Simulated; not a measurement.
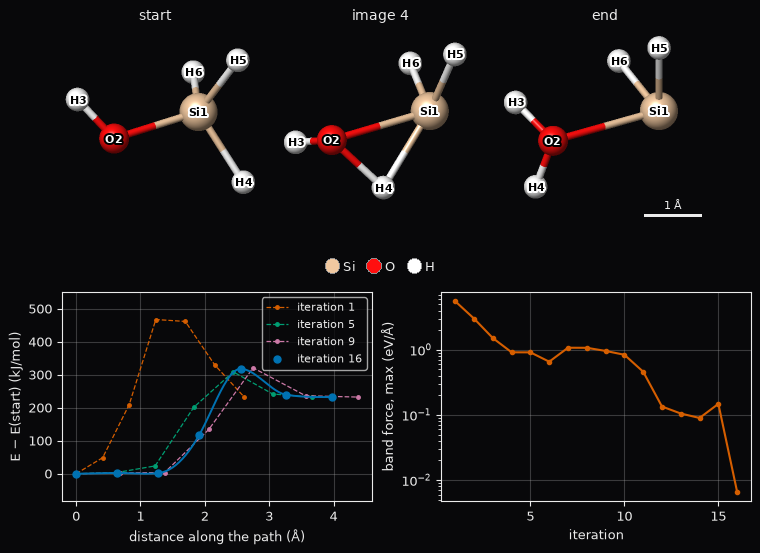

A nudged-elastic-band calculation for SiH$_{4}$O. Images are numbered from 0 (start) to 6 (end). The plot follows the band through its iterations. The picture is a ball-and-stick view, seen at a tilt.

These are results of RKS r2SCANh/def2-SVP, not measurements.

Input file:
```yaml
crystal:
  periodic: [false, false, false]
  atoms:
    - { symbol: Si, position_ang: [0.301815, -0.020953, 0.08198] }
    - { symbol: O, position_ang: [0.59269, -0.113768, 1.716477] }
    - { symbol: H, position_ang: [-0.170186, -0.171875, 2.297085] }
    - { symbol: H, position_ang: [1.630577, 0.054719, -0.573053] }
    - { symbol: H, position_ang: [-0.499161, 1.187657, -0.278126] }
    - { symbol: H, position_ang: [-0.435235, -1.217181, -0.425762] }
basis:
  gaussian: { orbitals: def2-SVP }
hamiltonian:
  xc: r2scanh
neb:
  order_check: false
  images: 5
  f_tol: 0.05
  max_iterations: 60
  final_atoms:
    - { symbol: Si, position_ang: [0.03686555, 0.18821556, -0.73385959] }
    - { symbol: O, position_ang: [0.942933, 0.14401884, 1.12511948] }
    - { symbol: H, position_ang: [0.40196071, -0.30916486, 1.78500102] }
    - { symbol: H, position_ang: [1.78730562, -0.32280072, 1.0864998] }
    - { symbol: H, position_ang: [-1.02251509, 1.10204986, -0.11988958] }
    - { symbol: H, position_ang: [-0.72604979, -1.08371969, -0.32427014] }
  initial_path:
    images:
      - { positions_ang: [[0.301815, -0.020953, 0.08198], [0.59269, -0.113768, 1.716477], [-0.170186, -0.171875, 2.297085], [1.630577, 0.054719, -0.573053], [-0.499161, 1.187657, -0.278126], [-0.435235, -1.217181, -0.425762]] }
      - { positions_ang: [[0.20201424, -0.01390904, 0.05425661], [0.73931693, -0.07599078, 1.6681204], [-0.07301191, -0.2085458, 2.16597226], [1.63030325, 0.03646331, -0.27321868], [-0.56034215, 1.18903663, -0.34891563], [-0.51778036, -1.20845532, -0.44761397]] }
      - { positions_ang: [[0.10221347, -0.00686507, 0.02653323], [0.88594385, -0.03821355, 1.61976381], [0.02416219, -0.2452166, 2.03485953], [1.63002951, 0.01820761, 0.02661563], [-0.6215233, 1.19041626, -0.41970526], [-0.60032572, -1.19972964, -0.46946594]] }
      - { positions_ang: [[0.00241271, 0.00017889, -0.00119016], [1.03257078, -0.00043633, 1.57140721], [0.12133628, -0.28188741, 1.90374679], [1.62975576, -4.808e-05, 0.32644995], [-0.68270444, 1.19179589, -0.49049489], [-0.68287108, -1.19100397, -0.49131791]] }
      - { positions_ang: [[0.01389699, 0.06285778, -0.2454133], [1.00269152, 0.0477154, 1.42264464], [0.21487776, -0.29097989, 1.86416487], [1.68227238, -0.10763229, 0.5797999], [-0.79597466, 1.16188054, -0.36695978], [-0.69726399, -1.15524254, -0.43563532]] }
      - { positions_ang: [[0.02538127, 0.12553667, -0.48963645], [0.97281226, 0.09586712, 1.27388206], [0.30841923, -0.30007237, 1.82458294], [1.734789, -0.21521651, 0.83314985], [-0.90924487, 1.1319652, -0.24342468], [-0.71165689, -1.11948111, -0.37995273]] }
      - { positions_ang: [[0.03686555, 0.18821556, -0.73385959], [0.942933, 0.14401884, 1.12511948], [0.40196071, -0.30916486, 1.78500102], [1.78730562, -0.32280072, 1.0864998], [-1.02251509, 1.10204986, -0.11988958], [-0.72604979, -1.08371969, -0.32427014]] }
```

Command:
```bash
dft run input.yaml --threads 1 --pin off --max-ram 2048MiB --backend cpu --events-out ev --progress --plain --runs-dir out
```

Q: Judge this run.

A: The result is final at these settings. The band converged in 16 iterations. The largest component of the band force went from 5.5 to 0.0066 eV/Å. The climbing image converged on the top of the path. Its vibrational analysis gives one imaginary mode (1415i cm⁻¹), as a transition state must have. The first iteration put the highest image at 467.5 kJ/mol. Forward barrier 317.9 kJ/mol, backward barrier 85.6 kJ/mol, with image 4 at the top; the reaction energy is +232.3 kJ/mol.

Wall times: r2SCANh/def2-SVP vibrational analysis, 33 s; r2SCANh/def2-SVP path search (6 atoms), 1.8 min. They ran on one thread of Arm Neoverse V2. This isn't a like-for-like benchmark. The hosts were shared with other jobs. The program was a development build.
